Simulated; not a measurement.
# Gate voltage at the highest density: honeycomb GeSe monolayer

A layer charged from two gates alike needs a voltage that grows with the carrier density; the slope is e over the total capacitance.

**Method.** Plane waves with PAW datasets (the program's set soft_2), LDA; isolated slab, charged sheets 4.5 Å from the outer atoms behind model barriers, atoms held, Fermi-Dirac smearing of 0.05 eV. The voltage is that of the gates (their mean) against the layer's Fermi level, from the uncharged case, which has a gap of 2.14 eV.

```tsv
run	added electrons (10¹³ per cm²)	gate voltage (V)
run 1	0.50	1.12
run 2	2.00	1.62
run 3	6.00	?
```

Q: Estimate the withheld value from the rows shown.

Two rows fix a line: slope = (1.62 − 1.12) / (2.00 − 0.50) = 0.3333, intercept 0.9534. The capacitance is 1.602/0.3333 = 4.81 µF/cm², against 3.94 µF/cm² for plates 4.5 Å apart in vacuum on both sides; it is the larger, as where the added charge has its centre outside the outer atoms (not examined here). The intercept is mostly the shift of the Fermi level from inside the gap to the band edge. At 6.00 it gives 0.3333 × 6.00 + 0.9534 = 2.95 V, beyond the rows fitted. Rounding of the rows alone allows about ±0.032 V there; two rows can't show whether the line holds.

The run itself gives 2.82 V: a miss of −0.13 V, or 4.6 % of the value. The capacitance rises towards the highest density.

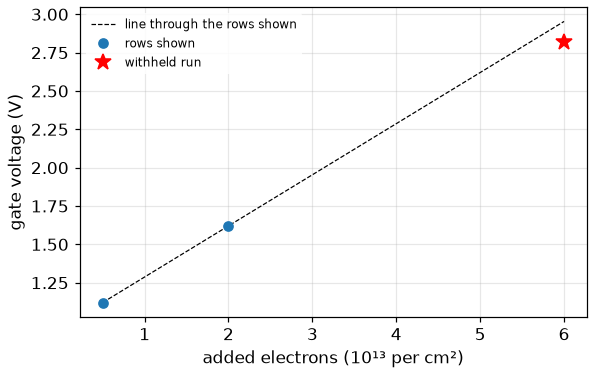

The fit and the withheld run.

Caveats: The gates are model sheets, not atoms, and low densities sample few k-points.

Wall times in the study that this comes from, which may hold more runs than are used here (LDA, GeSe, 2 atoms, cutoff 420 eV), all on 4 threads of Intel Xeon Platinum 8488C (Sapphire Rapids), shared host:

| run | charge | k-mesh | wall time |
| --- | --- | --- | --- |
| cell relaxation | 0 | 12×12×1 | 26 s |
| SCF, bands and DOS | 0 | 60×60×1 | 54 s |
| SCF | -0.005446 | 60×60×1 | 58 s |
| SCF | +0.005446 | 60×60×1 | 58 s |
| SCF | -0.021784 | 60×60×1 | 56 s |
| SCF | +0.021784 | 60×60×1 | 69 s |
| SCF, bands and DOS | -0.065354 | 60×60×1 | 93 s |
| SCF, bands and DOS | +0.065354 | 60×60×1 | 88 s |

[Logs are printed without paths, hosts, clocks, repeated set-up lines and the standing remarks that a program may print on its own settings, such as how far it seeks lower states.]
